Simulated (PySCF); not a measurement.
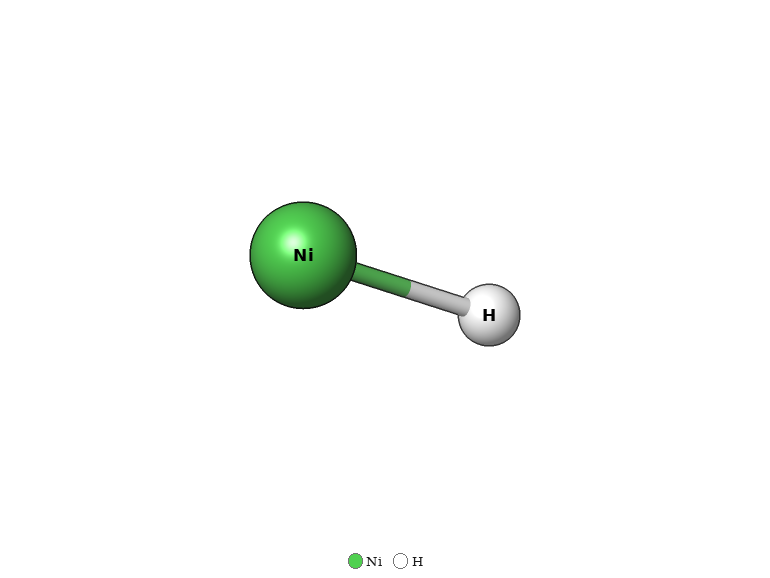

State: neutral, doublet. Computed geometry: PBE0-D3(BJ)/def2-SVP optimisation. No frequency run is at hand to confirm it as a minimum. Other spin states may lie lower. Method: UKS PBE0, def2-TZVP-core on Ni, pcH-1 on H, non-relativistic (PySCF 2.14.0).

What does the calculation give?

The species is NiH (`[NiH]`).
- ⟨S²⟩ of the determinant: 0.764
- isotropic g value: 2.38125

The run warned: orbitally degenerate or nearly so: second-order g, spin-orbit hyperfine and D do not apply. The run may have ended in an electronic state that isn't the lowest.

Timing: the PySCF run behind this (2 atoms in its input) needed 12 s of wall time on one thread (processor not recorded).
